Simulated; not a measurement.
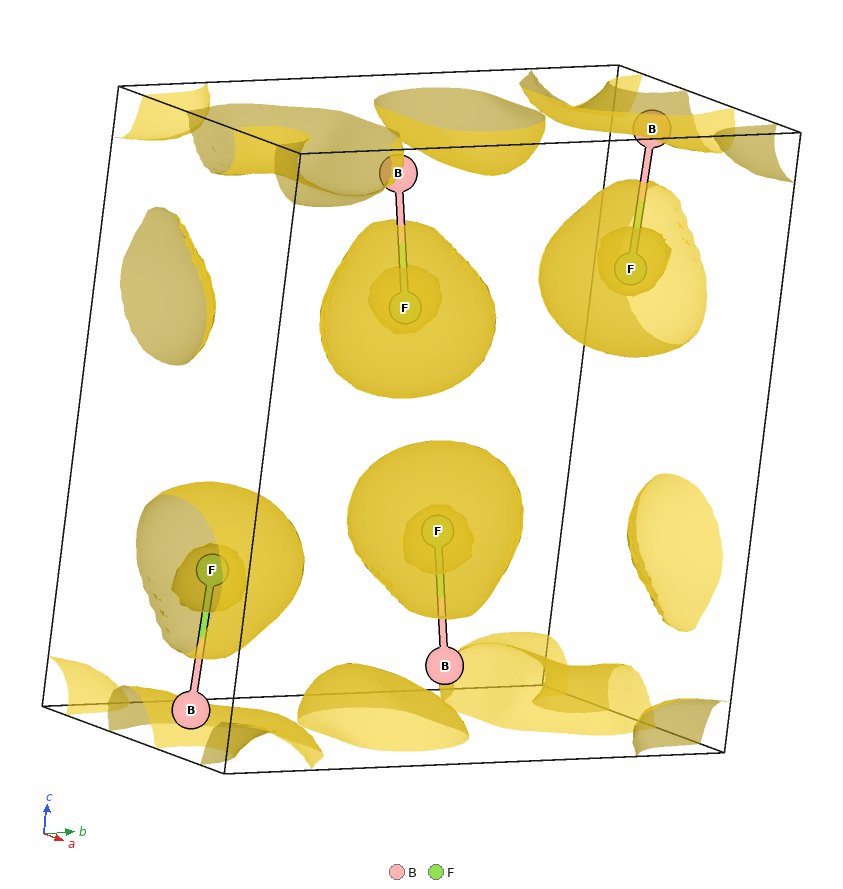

Figure. BF. Isosurface of the ELF at 0.7 (yellow), seen at an oblique angle. Core shells and regions of very low density are left out. Sticks mark near contacts.

Space group P-1; a cell that goes back to a database of computed crystals (as listed there, or changed since), not necessarily the ambient phase; a generated structure, not necessarily the stable one; changed on purpose from its base cell (volume × 0.91, shape and atoms relaxed).

These are results of an electronic-structure code, DFT PBE, scalar-relativistic, plane waves, PAW, not measurements.

In a PAW calculation such maps are meaningful between the atoms, not at the nuclei.

The calculation's input:

```
crystal:
  lattice:
    - [3.0500101149, 0.0872824065, 0.0098678994]
    - [1.4112146656, 4.6391106905, 0.0301948341]
    - [1.2107078161, -0.0612476285, 6.3622791149]
  atoms:
    - { symbol: B, position: [0.7360669998, 0.9734517957, 0.0680597235] }
    - { symbol: B, position: [0.0390104565, 0.3543785243, 0.0835132534] }
    - { symbol: B, position: [0.9609895435, 0.6456214757, 0.9164867466] }
    - { symbol: B, position: [0.2639330002, 0.0265482043, 0.9319402765] }
    - { symbol: F, position: [0.6730338921, 0.9343031106, 0.2747223808] }
    - { symbol: F, position: [0.9423852969, 0.3806592507, 0.2867182134] }
    - { symbol: F, position: [0.0576147031, 0.6193407493, 0.7132817866] }
    - { symbol: F, position: [0.3269661079, 0.0656968894, 0.7252776192] }
basis:
  ecutwfc: 420
kpoints:
  mp_grid: { grid: [10, 8, 6] }
hamiltonian:
  xc: pbe
scf:
  occupations: { method: gaussian, width: 0.1 }
output:
  forces: true
  stress: true
  eigenvalues: true
  write_density: true
  write_potential: true
  elf: true
  volumetric_format: npy
relax:
  adjacent_minimum: "off"
  f_tol: 0.01
  max_steps: 30
  cell: { stress_tol: 0.1, fix: [volume] }
```

Command:

```sh
dft run input.yaml --threads 1 --pin off --max-ram 2560MiB --backend cpu --events-out ev --progress --plain --runs-dir out
```

Below, planes, directions and counts refer to the conventional cell (a = 3.07 Å, b = 4.87 Å, c = 6.40 Å, α = 88.01°, β = 78.38°, γ = 72.10°).

The fields are those of the relaxed geometry.

### Where are the electrons localised?

At this value the surface marks out one region between bonded B–B atoms, four regions on F in which the atom's valence shell and bonds are merged and channels that run through the cell in one direction, counted in one cell of 8 atoms. Regions shared between cells count once. Along the contacts the grid gives the following. B–F (1.31 Å): the ELF peaks at about 0.85 between the atoms. B–B (1.73 Å): the ELF peaks at about 1 between the atoms.

Time and hardware: the PBE fixed-volume relaxation behind this (8 atoms in its input) took 4.6 min of wall time on one thread of Intel Xeon Platinum 8375C (Ice Lake), with a peak memory of 0.79 GiB. The host was shared, and the program was a development build.
